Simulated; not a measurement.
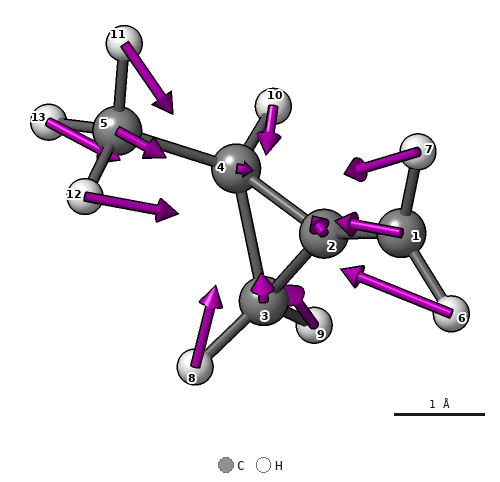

A relaxation of C₅H₈. The starting structure is drawn; purple arrows show the displacements, magnified 30 times. The two geometries are superimposed by the best rigid fit.

The picture is a ball-and-stick view, seen from a free direction.

The start comes from PBE-D4/def2-SVP.

These are results of RKS PBE0-D4/def2-TZVP, not measurements.

The input:
```yaml
crystal:
  periodic: [false, false, false]
  atoms:
    - {symbol: C, position_ang: [-1.098744, 1.802557, -0.011251]}
    - {symbol: C, position_ang: [-0.313917, 0.780422, 0.331989]}
    - {symbol: C, position_ang: [0.085827, -0.208083, 1.348334]}
    - {symbol: C, position_ang: [0.736560, -0.180387, -0.049974]}
    - {symbol: C, position_ang: [0.463703, -1.286568, -1.050879]}
    - {symbol: H, position_ang: [-1.834237, 2.223768, 0.694317]}
    - {symbol: H, position_ang: [-1.037783, 2.260493, -1.012300]}
    - {symbol: H, position_ang: [-0.605761, -1.039825, 1.576114]}
    - {symbol: H, position_ang: [0.686505, 0.124373, 2.213308]}
    - {symbol: H, position_ang: [1.769101, 0.218280, -0.076317]}
    - {symbol: H, position_ang: [0.618252, -0.933165, -2.091280]}
    - {symbol: H, position_ang: [-0.583911, -1.641522, -0.972523]}
    - {symbol: H, position_ang: [1.134704, -2.154941, -0.884737]}
basis:
  gaussian: {orbitals: def2-TZVP}
hamiltonian: {xc: pbe0, dispersion: d4}
relax: {f_tol: 0.005, max_steps: 150}
```

Launched with:
```bash
dft run in.yaml --threads 4 --pin off --events-out ev --progress --plain --max-ram 10444MiB
```

**What happened in the run?**

H6 moves most after the best rigid fit: 0.046 Å. Largest moves by element: H 0.046 Å, C 0.029 Å. Among the contacts that change: C3–H8 1.105 → 1.086 Å, C1–C2 1.334 → 1.315 Å, C1–H6 1.103 → 1.085 Å, C1–H7 1.103 → 1.085 Å. After 8 accepted moves (9 points after the start) the energy has fallen by 6.35 kJ/mol. Largest force component: 0.58 eV/Å at the start, 0.0025 eV/Å at the end. The line search rejected the trial step at point 5 of the run, counted from 0. Cost: 30 s on 4 threads of Arm Neoverse V1, on a shared host.
